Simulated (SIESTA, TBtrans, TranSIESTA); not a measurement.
# Green-function transport: C3 chain between two Sb chains (relaxed at zero bias, lead layers held), part 3 of 4

How does C3 chain between two Sb chains (relaxed at zero bias, lead layers held) carry current as the voltage rises? The current runs along the third cell vector; the first and last atoms are layers of the leads.

SIESTA 5.4.2, TranSIESTA 5.4.2 and TBtrans 5.4.2; PBEsol, numerical atomic orbitals (SZP), PseudoDojo norm-conserving files converted to PSML; Green functions with half-infinite leads (the session's first sound run).

So far, transmission at the Fermi level: step 5 (transmission at zero bias, case first run) 2.00. Also open channels of the lead: step 5 3.00.

**6. The open system under bias, bias -0.3 V**

This step: PBEsol, numerical atomic orbitals (SZP), PseudoDojo norm-conserving files converted to PSML; open system by non-equilibrium Green functions (TranSIESTA 5.4.2).

The lower lead's level is set to -0.15 eV and the upper one's to +0.15 eV. The run starts from the density of the voltage before, since a large jump in bias often fails to converge.

Contents of DEV.fdf:

```
SystemLabel DEV
NumberOfAtoms 13
NumberOfSpecies 2
%block ChemicalSpeciesLabel
  1 51 Sb
  2 6 C
%endblock ChemicalSpeciesLabel
LatticeConstant 1.0 Ang
%block LatticeVectors
  9.000000 0.000000 0.000000
  0.000000 9.000000 0.000000
  0.000000 0.000000 31.260000
%endblock LatticeVectors
AtomicCoordinatesFormat Ang
%block AtomicCoordinatesAndAtomicSpecies
  4.500000 4.500000 1.375000 1
  4.500000 4.500000 4.125000 1
  4.500000 4.500000 6.875000 1
  4.500000 4.500000 9.486083 1
  4.500000 4.500000 12.366490 1
  4.500000 4.500000 14.315277 2
  4.500000 4.500000 15.621592 2
  4.500000 4.500000 16.928646 2
  4.500000 4.500000 18.876703 1
  4.500000 4.500000 21.772519 1
  4.500000 4.500000 24.385000 1
  4.500000 4.500000 27.135000 1
  4.500000 4.500000 29.885000 1
%endblock AtomicCoordinatesAndAtomicSpecies
XC.Functional GGA
XC.Authors PBEsol
PAO.BasisSize SZP
PAO.EnergyShift 0.01 Ry
PAO.SplitNorm 0.15
Mesh.Cutoff 250 Ry
ElectronicTemperature 300 K
Spin non-polarized
MaxSCFIterations 120
SCF.MustConverge true
SCF.DM.Tolerance 0.002
SCF.H.Tolerance 0.03 eV
TS.SCF.DM.Tolerance 0.0001
TS.SCF.H.Tolerance 3.675e-04 Ry
SCF.Mixer.Method Pulay
SCF.Mixer.Weight 0.1
SCF.Mixer.History 4
WriteMullikenPop 1
%block kgrid.MonkhorstPack
  1 0 0 0.0
  0 1 0 0.0
  0 0 5 0.0
%endblock kgrid.MonkhorstPack
%block TS.Elecs
  Left
  Right
%endblock TS.Elecs
%block TS.Elec.Left
  HS ELEC.TSHS
  DM-init bulk
  chemical-potential Left
  semi-inf-direction -A3
  electrode-position 1
  bulk true
  Eta 0.0001 eV
  Out-of-core true
  tbt.Out-of-core false
%endblock TS.Elec.Left
%block TS.Elec.Right
  HS ELEC.TSHS
  DM-init bulk
  chemical-potential Right
  semi-inf-direction +A3
  electrode-position end -1
  bulk true
  Eta 0.0001 eV
  Out-of-core true
  tbt.Out-of-core false
%endblock TS.Elec.Right
%block TS.ChemPots
  Left
  Right
%endblock TS.ChemPots
%block TS.ChemPot.Left
  mu V/2
  contour.eq
    begin
      C-Left
      T-Left
    end
%endblock TS.ChemPot.Left
%block TS.Contour.C-Left
  part circle
  from -50.0 eV + V/2 to -10 kT + V/2
  points 25
  method g-legendre
%endblock TS.Contour.C-Left
%block TS.Contour.T-Left
  part tail
  from prev to inf
  points 10
  method g-fermi
%endblock TS.Contour.T-Left
%block TS.ChemPot.Right
  mu -V/2
  contour.eq
    begin
      C-Right
      T-Right
    end
%endblock TS.ChemPot.Right
%block TS.Contour.C-Right
  part circle
  from -50.0 eV - V/2 to -10 kT - V/2
  points 25
  method g-legendre
%endblock TS.Contour.C-Right
%block TS.Contour.T-Right
  part tail
  from prev to inf
  points 10
  method g-fermi
%endblock TS.Contour.T-Right
TS.Elecs.Neglect.Principal true
TS.Contours.Eq.Pole 2.5 eV
%block TS.Contours.nEq
  neq
%endblock TS.Contours.nEq
%block TS.Contour.nEq.neq
  part line
  from -|V|/2 - 5 kT to |V|/2 + 5 kT
  delta 0.02 eV
  method mid-rule
%endblock TS.Contour.nEq.neq
SaveElectrostaticPotential true
DM.UseSaveDM true
SolutionMethod transiesta
TS.Voltage -0.3 eV
TS.SCF.dQ.Converge false
TS.Contours.nEq.Eta 0.005 eV
```

Started as:

```bash
OMP_NUM_THREADS=1 mpirun -n 2 siesta DEV.fdf > main.scf-0.3.out
```

The log of the run:

```text
[set-up: chosen lines alone; mixer, timer, moment and ruler lines and repeats of a warning are left out throughout]
                           *  WELCOME TO SIESTA  *
reinit: Reading from file DEV.fdf
reinit: System Label: DEV
Semicore shell(s) with 10 electrons included in the valence for Sb
# WARNING: This information might be incomplete!
siesta: System type = chain
initatomlists: Number of atoms, orbitals, and projectors:     13   167   204
redata: Spin configuration                          = none
redata: Mesh Cutoff                                 =   250.0000 Ry
redata: Max. number of SCF Iter                     =      120
Total number of electrons:   162.000000
siesta: k-grid: Number of k-points = 3
ts: Voltage                                         =   -0.3000 Volts
ts: Electronic temperature                          =  300.000000 K
ts: Solution method                                 =    BTD
ts:           >> Electrodes <<
ts: >> Left
ts:   Semi-infinite direction for electrode         = negative wrt. E3
ts:   Chemical shift                                =   -0.150000 eV
ts:   Electronic temperature                        =  300.000000 K
ts:   Bulk H, S in electrode region                 =    T
ts: >> Right
ts:   Semi-infinite direction for electrode         = positive wrt. E3
ts:   Chemical shift                                =    0.150000 eV
ts:   Electronic temperature                        =  300.000000 K
ts:   Bulk H, S in electrode region                 =    T
ts:            >> Residual contour <<
ts:    Number of poles                              =   16
ts:    Number of poles                              =   16
ts:          >> Equilibrium contour <<
ts:         >> non-Equilibrium contour <<
 Left principal cell is perfect!
 Right principal cell is perfect!
Attempting to read DM, EDM from TSDE file... Succeeded...
                     *  WELCOME TO TRANSIESTA  *
InitMesh: MESH = 90 x 90 x 300 = 2430000
InitMesh: Mesh cutoff (required, used) =   250.000   254.546 Ry
[...]
transiesta: Charge distribution, target =    162.00000
Total charge                  [Q]  :    162.12373
Device                        [D]  :     70.99820
Left                          [E1] :    44.13194
Left                 / device [C1] :     0.99558
Right                         [E2] :    44.13194
Right                / device [C2] :     0.99800
Other                         [O]  :      0.86806
Excess charge                [dQ]  :  1.23730E-01
ts-q:         D        E1        C1        E2        C2         dQ
ts-q:    70.964    44.132     0.982    44.132     1.007  0.857E-01
[...]
iscf     Eharris(eV)        E_KS(eV)     FreeEng(eV)     dDmax    Ef(eV) dHmax(eV)
ts-scf:    1   -30705.015168   -30705.292607   -30705.292607  0.038935 -4.580451  0.418243
ts-q:    71.069    44.132     0.990    44.132     1.006  0.197E+00
ts-scf:    2   -30706.373390   -30705.858125   -30705.858125  0.018445 -4.580451  0.533230
ts-q:    70.998    44.132     0.989    44.132     1.003  0.122E+00
ts-scf:    3   -30705.104953   -30705.479883   -30705.479883  0.008961 -4.580451  0.080040
ts-q:    70.999    44.132     0.991    44.132     1.001  0.123E+00
ts-scf:    4   -30705.499056   -30705.489940   -30705.489940  0.003403 -4.580451  0.069337
ts-q:    70.997    44.132     0.992    44.132     1.000  0.122E+00
ts-scf:    5   -30705.480853   -30705.485174   -30705.485174  0.000667 -4.580451  0.038237
ts-q:    70.997    44.132     0.993    44.132     1.000  0.122E+00
ts-scf:    6   -30705.490886   -30705.488033   -30705.488033  0.000681 -4.580451  0.024424
ts-q:    70.998    44.132     0.994    44.132     0.999  0.123E+00
ts-scf:    7   -30705.502807   -30705.495453   -30705.495453  0.000733 -4.580451  0.013177
ts-q:    70.997    44.132     0.994    44.132     0.999  0.122E+00
ts-scf:    8   -30705.483587   -30705.489442   -30705.489442  0.000174 -4.580451  0.009858
ts-q:    70.997    44.132     0.994    44.132     0.999  0.122E+00
ts-scf:    9   -30705.495512   -30705.492514   -30705.492514  0.000238 -4.580451  0.009213
ts-q:    70.997    44.132     0.995    44.132     0.998  0.122E+00
ts-scf:   10   -30705.493778   -30705.493119   -30705.493119  0.000573 -4.580451  0.003556
ts-q:    70.997    44.132     0.995    44.132     0.998  0.122E+00
ts-scf:   11   -30705.492966   -30705.493050   -30705.493050  0.000045 -4.580451  0.002866
SCF Convergence by DM+H criterion
max |DM_out - DM_in|         :     0.0000449524
max |H_out - H_in|      (eV) :     0.0028663686
     Q(TS) - Q(dev)          :     0.1222861158
SCF cycle converged after 11 iterations
[...]
siesta: E_KS(eV) =           -25156.2310
[...]
Max    1.156421    constrained
[...]
Max    1.156421    constrained
[...]
transiesta: Charge distribution, target =    162.00000
Total charge                  [Q]  :    162.12229
Device                        [D]  :     70.99723
Left                          [E1] :    44.13194
Left                 / device [C1] :     0.99496
Right                         [E2] :    44.13194
Right                / device [C2] :     0.99816
Other                         [O]  :      0.86806
Excess charge                [dQ]  :  1.22286E-01
[...]
siesta: Final energy (eV):
siesta:  Band Struct. =   -3896.232838
siesta:       Kinetic =   14765.034075
siesta:       Hartree =   16848.267004
siesta:         Edftu =       0.000000
siesta:       Eso     =       0.000000
siesta:    Ext. field =       0.000000
siesta:         Exch. =   -5884.230731
siesta:         Corr. =    -390.784653
siesta:     Bulk bias =       0.000000
siesta:   Exch.-corr. =   -6275.015384
siesta:  Ion-electron =  -48433.691660
siesta:       Ion-ion =   -2060.825000
siesta:       Ekinion =       0.000000
siesta: D3 dispersion =       0.000000
siesta:         Total =  -25156.230965
ts:         E-dN  =       0.081771
ts:     Band Stru =   -1662.875673
ts:       Kinetic =    6095.443064
ts:      Ion-elec =  -45313.362733
ts:         Total =  -30705.493050
siesta:         Fermi =      -4.580451
siesta: Atomic forces (eV/Ang):
siesta:      1    0.000000    0.000000    0.071096
siesta:      2   -0.000000    0.000000   -0.253077
siesta:      3   -0.000000   -0.000000   -0.361222
siesta:      4   -0.000000    0.000000    0.384090
siesta:      5   -0.000000    0.000000   -1.049365
siesta:      6    0.000000    0.000000   -1.156421
siesta:      7    0.000000    0.000000   -0.075915
siesta:      8   -0.000000   -0.000000    1.128935
siesta:      9    0.000000   -0.000000    1.025269
siesta:     10   -0.000000    0.000000    0.073058
siesta:     11    0.000000    0.000000   -0.104952
siesta:     12    0.000000   -0.000000    0.223271
siesta:     13   -0.000000    0.000000    0.138454
siesta: ----------------------------------------
siesta:    Tot   -0.000000    0.000000    0.043220
[...]
WARNING: BASIS_ENTHALPY and BASIS_HARRIS_ENTHALPY files are deprecated. They will be removed in future releases.
[...]
Mulliken Atomic Populations:
Atom #   charge [q] valence [e]  Species
     1    -0.000000   15.000000  Sb
     2     0.002493   14.997507  Sb
     3    -0.065944   15.065944  Sb
     4     0.031370   14.968630  Sb
     5     0.428042   14.571958  Sb
     6    -0.384446    4.384446  C
     7    -0.147236    4.147236  C
     8    -0.384649    4.384649  C
     9     0.432431   14.567569  Sb
    10     0.030704   14.969296  Sb
    11    -0.067537   15.067537  Sb
    12     0.002486   14.997514  Sb
    13    -0.000000   15.000000  Sb
--------------------
 Total    -0.122286
[...]
dhscf: Vacuum level (max, mean) =    0.862516    0.211550 eV
[...]
Job completed
Job completed
```

It took 18 s on 2 MPI ranks of Arm Neoverse V1, shared host; peak memory 0.65 GiB.

Numbers from this step:

```
excess charge of the open region : 0.122 e
```

The potential energy less that at 0 V, bias -0.3 V oscillates, so the rows of the table below give means over windows of 2 Å about each position, cut where the curve ends. Its maxima inside the range that stand out by 2 % of the span (Å: eV): 5.7: -0.112, 9.5: -0.0374, 12.5: -0.0182, 17.4: 0.0175, 21.0: 0.0545, 23.3: 0.137. Its minima: 7.7: -0.136, 10.3: -0.0631, 13.9: -0.0269, 19.5: -0.00588, 21.7: 0.0460, 25.3: 0.110.

Electrostatic, mean over the points within 1.5 Å of the atoms' projections. Potential energy less that at 0 V, bias -0.3 V against z; means over each step:

| z (Å) | potential energy less that at 0 V, bias -0.3 V (eV) |
| --- | --- |
| 0 | -0.146 |
| 2 | -0.134 |
| 4 | -0.119 |
| 6 | -0.115 |
| 8 | -0.117 |
| 10 | -0.0505 |
| 12 | -0.0236 |
| 14 | -0.0183 |
| 16 | -0.00361 |
| 18 | 0.00760 |
| 20 | 0.0126 |
| 22 | 0.0713 |
| 24 | 0.124 |
| 26 | 0.112 |
| 28 | 0.124 |
| 30 | 0.140 |

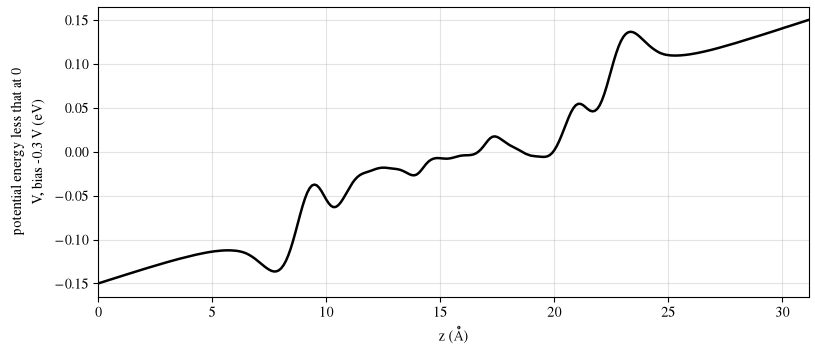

Potential energy less that at 0 V, bias -0.3 V against z.

The open region is not held to a fixed charge; it ends 0.12 electron over neutrality, which is much: levels can be shifted. Over a third of the bias falls in the electrode layers or within 2 Å of them; a longer scattering region was not tried.

**7. Transmission and current under bias, bias -0.3 V**

This step: PBEsol, numerical atomic orbitals (SZP), PseudoDojo norm-conserving files converted to PSML; open system by non-equilibrium Green functions (TBtrans 5.4.2).

The transmission is formed anew from the Hamiltonian under bias, and the current is its integral weighted by the difference of the leads' Fermi functions.

Contents of TBT.fdf:

```
TS.Voltage -0.3 eV
%block TBT.k
  1 0 0 0.0
  0 1 0 0.0
  0 0 1 0.0
%endblock TBT.k
%block TBT.Contour.line
  from -2.0125 eV to 2.0125 eV
  delta 0.025 eV
  method mid-rule
%endblock TBT.Contour.line
TBT.T.Bulk true
TBT.DOS.Gf true
TBT.T.Eig 3
TBT.Elecs.Eta 0.0001 eV
TBT.DOS.A true
TBT.Current.Orb true
%include DEV.fdf
```

Started as:

```bash
OMP_NUM_THREADS=1 mpirun -n 2 tbtrans TBT.fdf > main.tbt-0.3.out
```

The log of the run:

```text
[set-up: chosen lines alone; mixer, timer, moment and ruler lines and repeats of a warning are left out throughout]
                           *  WELCOME TO TBtrans  *
reinit: Reading from file TBT.fdf
reinit: System Label: DEV
tbt: Number of transport k-points = 1
tbt: Electronic temperature (reference)             =  300.0000 K
tbt: Voltage                                        =   -0.3000 Volts
tbt:           >> Electrodes <<
tbt: >> Left
tbt:   Chemical shift                               =   -0.150000 eV
tbt:   Electronic temperature                       =  300.000000 K
tbt:   Electrode self-energy imaginary Eta          =  0.1000E-03 eV
tbt: >> Right
tbt:   Chemical shift                               =    0.150000 eV
tbt:   Electronic temperature                       =  300.000000 K
tbt:   Electrode self-energy imaginary Eta          =  0.1000E-03 eV
ts:              >> TBtrans contour <<
 Left principal cell is perfect!
 Right principal cell is perfect!
Region (7): [A]-device
  [ 4 -- 10 ]
  [ 1 -- 3 ]
  [ 4 -- 5 ]
  [ 11 -- 13 ]
  [ 9 -- 10 ]
Region (3): [TRI] device region
tbt: [memory] sum of electrode and sparse: 531.402 kB
tbt: Estimated file size of DEV.TBT.nc: 3.016 MB
[...]
Currents (ensure entire Fermi function window):
Left -> Right, V [V] / I [A]: -.300000     V / -.226777E-04 A
Left -> Right, V [V] / P [W]: -.300000     V / -.337379E-05 W
```

Elapsed: 1.6 s, on 2 MPI ranks; peak memory 0.18 GiB.

This step gave:

```yaml
transmission_at_the_fermi_level: 1.996
current: -4.54e-5 A, both spins
```

One spin; bias -0.3 V. The transmission by energy, zero at the mean Fermi level:

| energy (eV) | transmission |
| --- | --- |
| -2.0000 | 0.0104 |
| -1.7500 | 0.0101 |
| -1.5000 | 0.0107 |
| -1.3500 | 1.05 |
| -1.2500 | 0.983 |
| -1.0000 | 0.820 |
| -0.7500 | 0.886 |
| -0.5000 | 1.21 |
| -0.2500 | 1.75 |
| 0.0000 | 2.00 |
| 0.2500 | 1.72 |
| 0.5000 | 1.47 |
| 0.7500 | 1.42 |
| 1.0000 | 1.55 |
| 1.2500 | 1.76 |
| 1.5000 | 1.89 |
| 1.7500 | 1.74 |
| 2.0000 | 0.00569 |

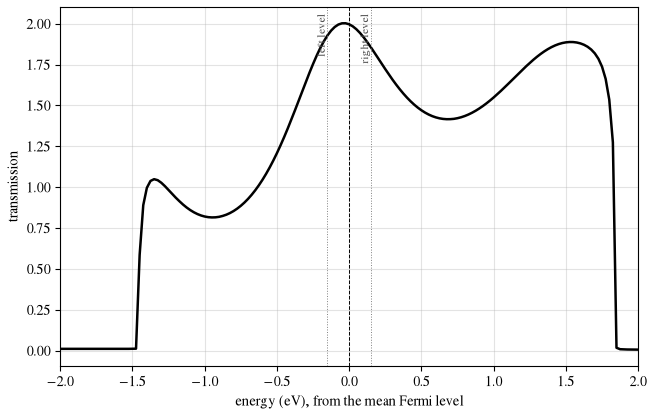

Transmission against energy.

The current is -45.4 μA for both spins, so I/V is 1.95 G0. TBtrans prints one spin, half of that. By hand: Landauer's sum over the window from -0.15 to 0.15 eV: T at five even points is 1.93, 1.99, 2.00, 1.94, 1.86, Simpson's rule gives a mean of 1.96, and I ≈ 77.48 µS × 1.96 × -0.3 V = -45.6 μA, with sharp Fermi edges.

**8. Self-consistent junction under bias, bias -0.6 V**

This step: PBEsol, numerical atomic orbitals (SZP), PseudoDojo norm-conserving files converted to PSML; open system by non-equilibrium Green functions (TranSIESTA 5.4.2).

The bias moves on to -0.6 V from the last converged density.

Edit DEV.fdf of step 6 so:

```diff
@@ -136,3 +136,3 @@
 SolutionMethod transiesta
-TS.Voltage -0.3 eV
+TS.Voltage -0.6 eV
 TS.SCF.dQ.Converge false
```

Started as:

```bash
OMP_NUM_THREADS=1 mpirun -n 2 siesta DEV.fdf > main.scf-0.6.out
```

The log of the run:

```text
[...]
initatomlists: Number of atoms, orbitals, and projectors:     13   167   204
siesta: k-grid: Number of k-points = 3
ts: Voltage                                         =   -0.6000 Volts
Attempting to read DM, EDM from TSDE file... Succeeded...
InitMesh: MESH = 90 x 90 x 300 = 2430000
[...]
iscf     Eharris(eV)        E_KS(eV)     FreeEng(eV)     dDmax    Ef(eV) dHmax(eV)
[...]
ts-scf:   10   -30705.319078   -30705.317350   -30705.317350  0.000560 -4.580451  0.003335
ts-q:    70.997    44.132     0.994    44.132     0.995  0.119E+00
[...]
ts-q:    70.997    44.132     0.995    44.132     0.995  0.119E+00
ts-scf:   13   -30705.317312   -30705.317503   -30705.317503  0.000066 -4.580451  0.000780
[...]
SCF Convergence by DM+H criterion
max |DM_out - DM_in|         :     0.0000663404
max |H_out - H_in|      (eV) :     0.0007796655
     Q(TS) - Q(dev)          :     0.1189059684
SCF cycle converged after 13 iterations
Total charge                  [Q]  :    162.11891
Excess charge                [dQ]  :  1.18906E-01
siesta:         Total =  -25156.055418
siesta:         Fermi =      -4.580451
dhscf: Vacuum level (max, mean) =    0.848467    0.203871 eV
Job completed
```

The job ended after 20 s (2 MPI ranks; peak memory 0.7 GiB).

The potential energy less that at 0 V, bias -0.6 V oscillates, so the rows of the table below give means over windows of 2 Å about each position, cut where the curve ends. Its maxima inside the range that stand out by 2 % of the span (Å: eV): 5.6: -0.228, 9.5: -0.0944, 12.7: -0.0459, 17.4: 0.0244, 23.2: 0.267. Its minima: 7.7: -0.273, 10.4: -0.150, 13.9: -0.0601, 19.5: -0.0331, 25.1: 0.214.

Electrostatic, mean over the points within 1.5 Å of the atoms' projections. Potential energy less that at 0 V, bias -0.6 V against z; means over each step:

| z (Å) | potential energy less that at 0 V, bias -0.6 V (eV) |
| --- | --- |
| 0 | -0.292 |
| 2 | -0.268 |
| 4 | -0.241 |
| 6 | -0.233 |
| 8 | -0.237 |
| 10 | -0.123 |
| 12 | -0.0637 |
| 14 | -0.0437 |
| 16 | -0.0164 |
| 18 | 6.8e-4 |
| 20 | 0.0122 |
| 22 | 0.159 |
| 24 | 0.240 |
| 26 | 0.220 |
| 28 | 0.248 |
| 30 | 0.281 |

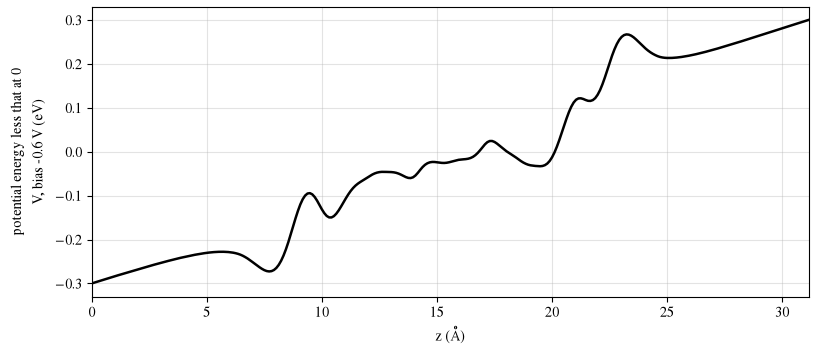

Potential energy less that at 0 V, bias -0.6 V against z.

The open region is not held to a fixed charge; it ends 0.12 electron over neutrality, which is much: levels can be shifted. Over a third of the bias falls in the electrode layers or within 2 Å of them; a longer scattering region was not tried.

**9. Transmission and current under bias, bias -0.6 V**

This step: PBEsol, numerical atomic orbitals (SZP), PseudoDojo norm-conserving files converted to PSML; open system by non-equilibrium Green functions (TBtrans 5.4.2).

Edit TBT.fdf of step 7 so:

```diff
@@ -1,2 +1,2 @@
-TS.Voltage -0.3 eV
+TS.Voltage -0.6 eV
 %block TBT.k
```

Started as:

```bash
OMP_NUM_THREADS=1 mpirun -n 2 tbtrans TBT.fdf > main.tbt-0.6.out
```

The log of the run:

```text
[set-up: chosen lines alone; mixer, timer, moment and ruler lines and repeats of a warning are left out throughout]
                           *  WELCOME TO TBtrans  *
reinit: Reading from file TBT.fdf
reinit: System Label: DEV
tbt: Number of transport k-points = 1
tbt: Electronic temperature (reference)             =  300.0000 K
tbt: Voltage                                        =   -0.6000 Volts
tbt:           >> Electrodes <<
tbt: >> Left
tbt:   Chemical shift                               =   -0.300000 eV
tbt:   Electronic temperature                       =  300.000000 K
[...]
tbt:   Electronic temperature                       =  300.000000 K
tbt:   Electrode self-energy imaginary Eta          =  0.1000E-03 eV
ts:              >> TBtrans contour <<
 Left principal cell is perfect!
 Right principal cell is perfect!
Region (7): [A]-device
  [ 4 -- 10 ]
  [ 1 -- 3 ]
  [ 4 -- 5 ]
  [ 11 -- 13 ]
  [ 9 -- 10 ]
Region (3): [TRI] device region
tbt: [memory] sum of electrode and sparse: 531.402 kB
tbt: Estimated file size of DEV.TBT.nc: 3.016 MB
[...]
Currents (ensure entire Fermi function window):
Left -> Right, V [V] / I [A]: -.600000     V / -.432540E-04 A
Left -> Right, V [V] / P [W]: -.600000     V / -.127764E-04 W
```

It took 1.6 s on 2 MPI ranks; peak memory 0.18 GiB.

One spin; bias -0.6 V. Table of transmission by energy, zero at the mean Fermi level:

| energy (eV) | transmission |
| --- | --- |
| -2.0000 | 0.0103 |
| -1.7500 | 0.0100 |
| -1.5000 | 0.00977 |
| -1.2500 | 0.983 |
| -1.0000 | 0.903 |
| -0.7500 | 0.951 |
| -0.5000 | 1.28 |
| -0.2500 | 1.81 |
| -0.0750 | 2.00 |
| 0.0000 | 1.98 |
| 0.2500 | 1.69 |
| 0.5000 | 1.46 |
| 0.7500 | 1.43 |
| 1.0000 | 1.58 |
| 1.2500 | 1.76 |
| 1.3750 | 1.79 |
| 1.5000 | 1.74 |
| 1.7500 | 0.00684 |
| 2.0000 | 0.00526 |

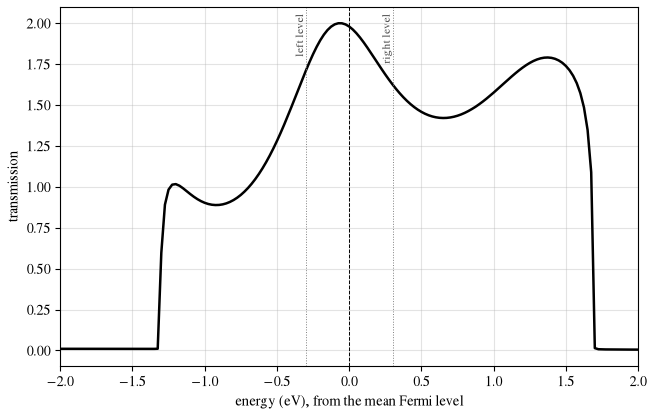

Transmission against energy.

The current is -86.5 μA for both spins, so I/V is 1.86 G0. TBtrans prints one spin, half of that.

(Part 3 of 4 ends here.)

[Logs are printed without paths, hosts, clocks, repeated set-up lines and the standing remarks that a program may print on its own settings, such as how far it seeks lower states.]

[Hosts, paths, dates, database ids (printed as entryN), source tags and the programs' standing remarks are cut or masked in the printed files.]

[The hand estimate by Mott's formula is printed only where it lies within 25 % of the full integral.]
